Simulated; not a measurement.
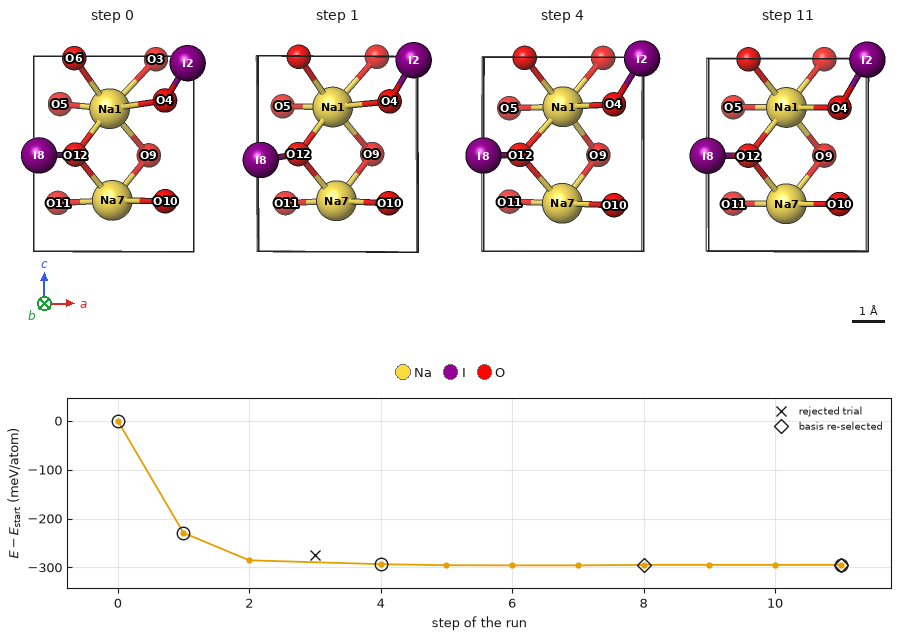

Frames of a relaxation of a crystal of NaIO₄ (built on the CaPbI4-10 type type), marked on the history of the run. Style: ball-and-stick. Shown: the cell of the calculation, reduced to other axes, along the b axis. Lengths and directions refer to the drawn axes.

Case: shaken.

These are results of DFT, PBEsol, plane waves, PAW, not measurements.

The input:
```yaml
crystal:
  lattice:
    - [4.7037017075, 0.0172593518, -2.1138708473]
    - [0.0164571558, 6.2392528234, -0.0143988102]
    - [-2.3127348883, -0.0212502829, 6.6501328467]
  atoms:
    - { symbol: Na, position: [0.0359495755, 0.2682236858, 0.5254216049] }
    - { symbol: I, position: [0.0603945679, 0.0344032781, 0.0380377934] }
    - { symbol: O, position: [-0.0043200294, 0.0144638183, 0.2355770989] }
    - { symbol: O, position: [0.3523765383, 0.2257422901, 1.1790703824] }
    - { symbol: O, position: [0.6611003705, 0.2451369077, -0.1649634355] }
    - { symbol: O, position: [1.0231951502, 0.0097849544, 0.7459035916] }
    - { symbol: Na, position: [-0.0036164597, 0.7379095972, 0.5088397993] }
    - { symbol: I, position: [-0.0146247135, 0.5084993356, -0.034118536] }
    - { symbol: O, position: [0.0429394428, 0.5070467149, 0.2803129644] }
    - { symbol: O, position: [0.3581209126, 0.7416139361, 1.1778530686] }
    - { symbol: O, position: [0.6758925529, 0.7516822623, -0.1511581408] }
    - { symbol: O, position: [1.0152154055, 0.5037291534, 0.739097458] }
kpoints:
  mp_grid: { grid: [6, 4, 4] }
hamiltonian:
  xc: pbesol
scf:
  occupations: { method: fermi_dirac, width: 0.05 }
relax:
  f_tol: 0.01
  cell: {}
  max_steps: 120
```

> What happens along the run?

The atom that moves furthest relative to the cell is I2 (0.26 Å along [2 −1 2]). By element the largest moves are I 0.26 Å, O 0.18 Å, Na 0.15 Å. Cell: a 5.128 → 5.118 Å (−0.2 %), b 5.157 → 5.121 Å (−0.7 %), c 6.239 → 6.159 Å (−1.3 %), α 90.4° → 90.0°, β 90.1° → 90.0°, γ 93.6° → 95.1°. Volume −2.4 %. Among the contacts that change: I2–O4 1.623 → 2.013 Å, O3–Na7 2.590 → 2.267 Å, I2–O11 2.282 → 2.014 Å, Na1–Na7 3.313 → 3.079 Å. Among the angles between lasting bonds that change: Na1–O5–I2 142.1° → 130.1°, O6–Na7–O9 169.4° → 180.0°, O4–Na1–O5 170.5° → 180.0°. The space group (tolerance 0.01 Å) goes from P1 (No. 1) to Cmmm (No. 65). The energy falls by 295 meV per atom in 8 accepted moves (11 points after the start). Largest force component: 11 eV/Å at the start, 0.00034 eV/Å at the end. The pressure goes from 7.82 to 0.00 GPa. The line search rejected the trial step at point 3 of the run, counted from 0. At 2 points the geometry stayed and the basis and grid were re-selected for the new cell (energy shift of 1.0 meV per atom at most each time). Energy changes below include the shifts from bases selected anew. From step 0 to 1: I8 moves most (0.19 Å), volume −0.6 %, energy −229 meV per atom. From step 1 to 4: I8 moves most (0.19 Å), volume −1.5 %, energy −64.1 meV per atom. From step 4 to 11: O12 moves most (0.16 Å), volume −0.3 %, energy −1.4 meV per atom.

Timing: the PBEsol relaxation behind this (12 atoms in its input) needed 86 s of wall time on one NVIDIA H100 GPU, with 2 threads of AMD EPYC 7R13 (Zen 3). The host was shared, and the program was a development build.
